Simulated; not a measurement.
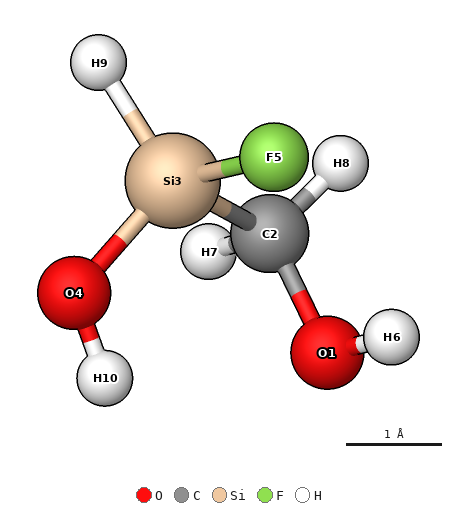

Fig. 1: The input geometry of the first run (ball-and-stick view, seen at a tilt; atoms are numbered from 1 in the order of the input).

## Two runs on CH$_{5}$FO$_{2}$Si

System: CH$_{5}$FO$_{2}$Si.
Method of the first run: RKS SPW92 (LDA)/def2-TZVPP.

The geometry comes from this level: PBE0-D4/def2-TZVP. Text and figures count atoms from 1; the logs count them from 0 in places.

### Input file, the first run
```yaml
crystal:
  periodic: [false, false, false]
  atoms:
    - {symbol: O, position_ang: [-1.076584, -0.939804, -0.902908]}
    - {symbol: C, position_ang: [-0.313203, -0.939167, 0.309221]}
    - {symbol: Si, position_ang: [0.551291, 0.718518, 0.446692]}
    - {symbol: O, position_ang: [1.404973, 1.004900, -0.911600]}
    - {symbol: F, position_ang: [-0.632804, 1.791387, 0.590057]}
    - {symbol: H, position_ang: [-1.814468, -0.334048, -0.790320]}
    - {symbol: H, position_ang: [0.418778, -1.745669, 0.212587]}
    - {symbol: H, position_ang: [-0.934503, -1.182556, 1.180363]}
    - {symbol: H, position_ang: [1.463385, 0.901550, 1.594179]}
    - {symbol: H, position_ang: [1.016433, 0.673689, -1.725372]}
basis:
  gaussian: {orbitals: def2-TZVPP}
hamiltonian: {xc: lda}
output: {orbitals: {seedname: orbitals}}
```

Launched with:
```bash
dft run in.yaml --threads 4 --pin off --events-out ev --progress --plain --max-ram 10444MiB
```

Hardware: 4 CPU threads, shared host.

### Output (the first run)
```
Functional definition: SPW92
  exchange = slater_x
  correlation = pw_c
1221 factors; their error is unknown
mean field evaluation 1: about -15712.1146 eV, gradient 8.8e1 eV
mean field evaluation 2: about -15669.3078 eV, gradient 1.7e2 eV
mean field evaluation 4: about -15725.2205 eV, gradient 1.3e1 eV
mean field evaluation 8: about -15725.5363 eV, gradient 5.4e-2 eV
mean field evaluation 16: about -15725.5071 eV, gradient 7.4e-5 eV
mean field -15725.50709004 eV, -577.9017264276 hartree, gradient 7.4e-5 eV, S^2 0.000000; 0 other end points of the search recorded, 0 dependent functions left out
reference -15725.50712699 eV, -577.9017277853 hartree; 25, 25 occupied and 211, 211 virtual orbitals, 1221 factors
Total energy: -15725.50712699 eV, -577.9017277853 hartree
```

For the second run the input was changed thus:
```diff
-hamiltonian: {xc: lda}
+hamiltonian: {xc: pbe0, dispersion: d4}
```

Predict how the results change.

The total energies belong to different models, so their difference says nothing on which is more stable or more accurate. The HOMO goes from −6.37 to −7.76 eV. The LUMO goes from −0.89 to 0.28 eV.

### Output (the second run)
```
Functional definition: PBE0
  parameter a = 0.25
  parameter kappa = 0.804
  parameter beta = 0.06672455060314922
  exchange = (1 - a)*pbe_x(kappa = kappa, mu = beta*pi^2/3) + a*exact_x
  correlation = pbe_c(beta = beta)
1224 factors; their error is unknown
mean field evaluation 1: about -15793.6374 eV, gradient 7.3e1 eV
mean field evaluation 2: about -15784.1621 eV, gradient 1.0e2 eV
mean field evaluation 4: about -15802.2333 eV, gradient 4.0e0 eV
mean field evaluation 8: about -15802.2930 eV, gradient 3.8e-1 eV
mean field evaluation 16: about -15802.2931 eV, gradient 3.2e-5 eV
mean field -15802.29310336 eV, -580.7235603694 hartree, gradient 3.2e-5 eV, S^2 0.000000; 0 other end points of the search recorded, 0 dependent functions left out
reference -15802.29313235 eV, -580.7235614348 hartree; 25, 25 occupied and 211, 211 virtual orbitals, 1224 factors
Total energy: -15802.44856084 eV, -580.7292733266 hartree
```

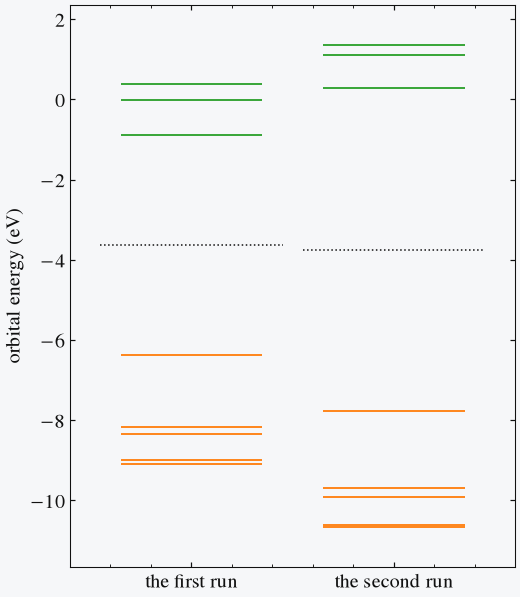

Fig. 2: The five highest filled and three lowest empty orbital energies of the two runs; the dotted lines part filled from empty levels. The HOMO–LUMO gap is 5.48 eV in the first run and 8.05 eV in the second run.

### The two runs side by side

```csv
quantity,the first run,the second run
outcome,converged,converged
total energy (hartree),−577.901728,−580.729273
HOMO (eV),−6.37,−7.76
LUMO (eV),−0.89,0.28
basis functions,236,236
wall time (shared host),0.8 s,1.7 s
```
